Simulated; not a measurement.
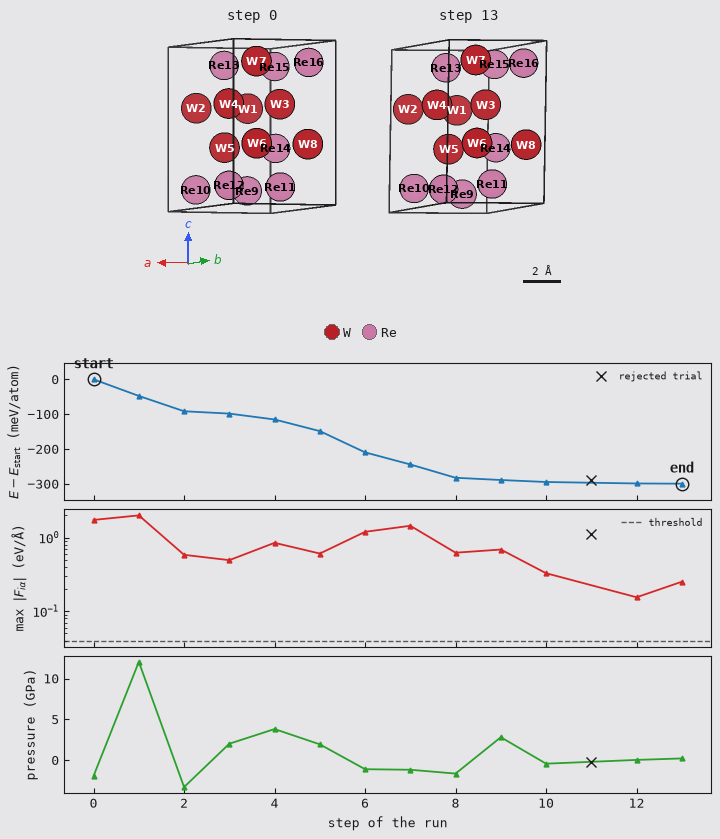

First and last geometry of a relaxation of crystalline ReW (a generated structure, set up in P1) (coarse preliminary run), with the history of the run. Style: spheres-only. Shown: the cell of the calculation, from a free direction.

Case: elements placed on the hcp lattice with like neighbours.

Level of theory: DFT r2SCAN, scalar-relativistic, plane waves, PAW. Set-up: plane-wave cutoff 500 eV; k-point mesh 3 × 3 × 2; occupations gaussian; smearing width 0.1 eV; mesh shifted by (0, 0, 0.5); no spin polarisation; cell and atoms relaxed; force threshold 0.04 eV/Å; at most 50 steps.

**Did the run converge, and what did it change?**

The run was cut off at its time limit before the relaxation converged, so the last structure is only a point on the way. W1 moves most relative to the cell: 0.51 Å along [1 −1 0]. By element the largest moves are W 0.51 Å, Re 0.30 Å. The drawn cell changes as follows: a = b 5.642 → 5.456 Å (−3.3 %), c 9.027 → 8.920 Å (−1.2 %), α 90.0° → 88.2°, β 90.0° → 91.8°, γ 120.0° → 112.0°; the volume changes by −1.2 %. Near-neighbour distances that change, for instance: W3–Re13 3.953 → 3.130 Å, W1–W6 3.959 → 3.143 Å, W2–Re16 3.933 → 3.130 Å, W4–Re14 3.938 → 3.164 Å. New near contacts form, among them: W1–W6 (3.96 → 3.14 Å), W1–W7 (3.99 → 3.22 Å), W2–Re16 (3.93 → 3.13 Å), W2–W8 (3.94 → 3.21 Å). The space group (tolerance 0.01 Å) goes from P1 (No. 1) to Cm (No. 8). After 12 accepted moves (13 points after the start) the energy has fallen by 299 meV per atom. The largest force component goes from 1.7 to 0.25 eV/Å. The pressure goes from −1.92 to 0.22 GPa. The line search rejected the trial step at point 11 of the run, counted from 0.

```tsv
step	E − E(0), meV/atom	largest force component, eV/Å	pressure, GPa	volume, Å³/atom	note
0	0.00	1.7329	-1.92	15.550	
1	-47.55	1.9969	12.05	15.144	
2	-91.54	0.5827	-3.29	15.671	
3	-98.28	0.4932	2.02	15.477	
4	-115.13	0.8477	3.82	15.399	
5	-148.49	0.6063	1.94	15.390	
6	-209.45	1.1951	-1.10	15.457	
7	-244.16	1.4433	-1.17	15.467	
8	-282.32	0.6226	-1.64	15.434	
9	-288.75	0.6872	2.81	15.236	
10	-294.48	0.3281	-0.43	15.384	
11	-289.32	1.1254	-0.22	15.417	rejected
12	-298.68	0.1548	0.03	15.367	
13	-299.29	0.2515	0.22	15.371
```

Limits of the set-up: the k-point mesh may be coarse for a cell with partly filled bands.

Timing: the r2SCAN cell relaxation behind this (16 atoms in its input) was stopped at its time limit after 6.6 min of wall time on 4 threads of Arm Neoverse V2, with a peak memory of 1.6 GiB. The command was `dft run input.yaml --threads 4 --pin off --max-ram 9216MiB --backend cpu --events-out ev --progress --plain --runs-dir out`. The host was shared, so the time is rough. The program was a development build.
